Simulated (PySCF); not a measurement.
# CsCl (SMILES [Cl][Cs]) at BHLYP/def2-TZVPP (core potential)

What is the vertical singlet–triplet gap of CsCl at BHLYP/def2-TZVPP (core potential)? Input form: a Python script.

The results are computed with PySCF 2.14.0.

7 further runs of the same task are left out: 1 that didn't finish, 6 set aside as unsound or not needed.

## (1) The system as given

CsCl has 2 atoms, charge 0, and is taken as a singlet. As SMILES, `[Cl][Cs]`. Geometry: the measured bond length.

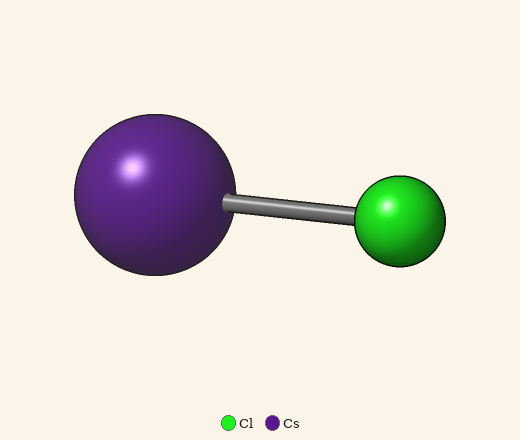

The structure, seen from a chosen angle (chlorine green, caesium purple).

## (2) A single-point energy at BHLYP/def2-TZVPP (core potential)

The input, input.xyz:

```xyz
2

Cl     0.000000     0.000000     0.000000
Cs     0.000000     0.000000     2.906272
```

The input, input.py:

```python
# CsCl
from pyscf import gto, dft

mol = gto.M(
    atom='input.xyz',
    ecp={'Cs': 'def2-svp'},
    charge=0,
    verbose=3,
    max_memory=1860,
    basis='def2-tzvpp',
)

myscf = dft.RKS(mol)
myscf.xc = 'bhandhlyp'
myscf.conv_tol = 1e-10
myscf.grids.level = 5
myscf.kernel()
if not myscf.converged:
    myscf = myscf.newton().run(myscf.mo_coeff, myscf.mo_occ)

e_tot = myscf.e_tot
print('E = %.10f Eh' % e_tot)
```

Command:

```sh
$ OMP_NUM_THREADS=1 python input.py
```

Output:

```text
converged SCF energy = -480.392941436653
E = -480.3929414367 Eh
```

Wall time 4.5 s (1 thread of Arm Neoverse V2, shared host); peak memory 0.36 GiB.

## (3) The triplet at the same level

The input, input.py:

```python
from pyscf import gto, dft

mol = gto.M(
    atom=[
    ('Cl', (0.000000, 0.000000, 0.000000)),
    ('Cs', (0.000000, 0.000000, 2.906272)),
],
    verbose=3,
    basis='def2-tzvpp',
    spin=2,
    max_memory=1860,
    ecp={'Cs': 'def2-svp'},
)

mf = dft.UKS(mol)
mf.xc = 'bhandhlyp'
mf.grids.level = 5
mf.conv_tol = 1e-10
mf.kernel()
if not mf.converged:
    mf = mf.newton().run(mf.mo_coeff, mf.mo_occ)

e_final = mf.e_tot
print(f'total energy: {e_final:.8f} hartree')
```

Command:

```sh
$ OMP_NUM_THREADS=1 python input.py
```

Output:

```text
WARN: HOMO -0.177144927030092 >= LUMO -0.519768386990763

WARN: HOMO -0.0857979559453419 >= LUMO -0.239790195458411

WARN: HOMO -0.0996322507216725 >= LUMO -0.220693108389025

WARN: HOMO -0.100999391522105 >= LUMO -0.220787028505342

WARN: HOMO -0.101000934191738 >= LUMO -0.221219879156596

WARN: HOMO -0.101084507643872 >= LUMO -0.220778029575069

WARN: HOMO -0.101118656046395 >= LUMO -0.220939444533546

WARN: HOMO -0.101126053571811 >= LUMO -0.22094833658835

WARN: HOMO -0.101130547887195 >= LUMO -0.220951198834857

WARN: HOMO -0.10113014391198 >= LUMO -0.22094458032932

WARN: HOMO -0.101129471125695 >= LUMO -0.220943322083713

WARN: HOMO -0.101129323623322 >= LUMO -0.220942931014456

converged SCF energy = -480.2170767294  <S^2> = 2.0046631  2S+1 = 3.0031071
total energy: -480.21707673 hartree
```

It took 9.3 s on 1 thread of Arm Neoverse V2, shared host; peak memory 0.37 GiB.

## (4) What came out

At BHLYP/def2-TZVPP (core potential):

| quantity | value |
| --- | --- |
| singlet: total energy | -480.39294 Eh |
| singlet: dipole moment | 10.42 D |
| singlet: HOMO energy | -7.13 eV |
| singlet: LUMO energy | -0.86 eV |
| singlet: HOMO–LUMO gap | 6.27 eV |
| triplet: total energy | -480.21708 Eh |
| triplet: dipole moment | 1.28 D |
| triplet: HOMO energy (highest over α and β) | -2.75 eV |
| triplet: ⟨S²⟩ | 2.005 |
| vertical energy of the triplet above the singlet | 4.786 eV |

In words: At this shape the triplet lies 4.79 eV (110 kcal/mol) above the singlet.
